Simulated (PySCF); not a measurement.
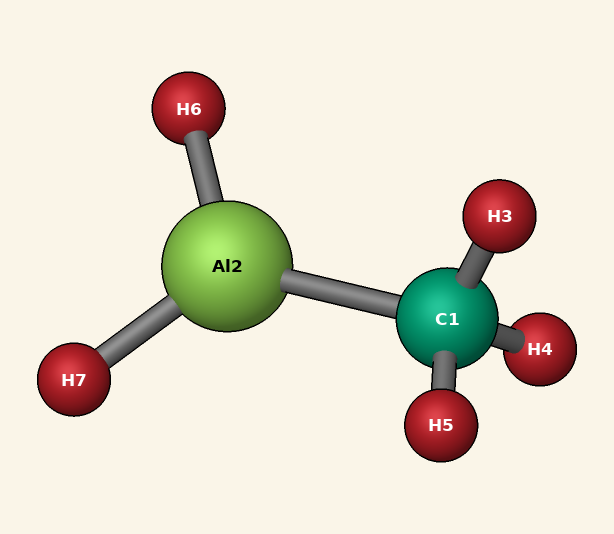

The questions are on IAO charges. The geometry was computed by an optimisation with GFN2-xTB. No frequency run is at hand to confirm it as a minimum. Method: PBE0/pcSseg-1, gas phase (PySCF 2.14.0).

Q: Which atom carries the highest charge (most positive or least negative)?

A: Al2 (0.79 e).

Q: And the lowest?

A: C1 (−0.80 e).

List the IAO charges.

```
atom  value (e)
  C1      −0.80
 Al2       0.79
  H3       0.15
  H4       0.16
  H5       0.15
  H6      −0.22
  H7      −0.22
```

The geometry is semi-empirical. Around Al such bond lengths and angles can be off by a tenth of an ångström or more and by several degrees, and values that hang on the shape move with them.

Time and hardware: the PBE0/pcSseg-1 NMR shielding run behind this (7 atoms in its input) took 2.5 s (wall time) on one thread of Arm Neoverse V2, with a peak memory of 0.3 GiB. The host was shared, so the time is rough.
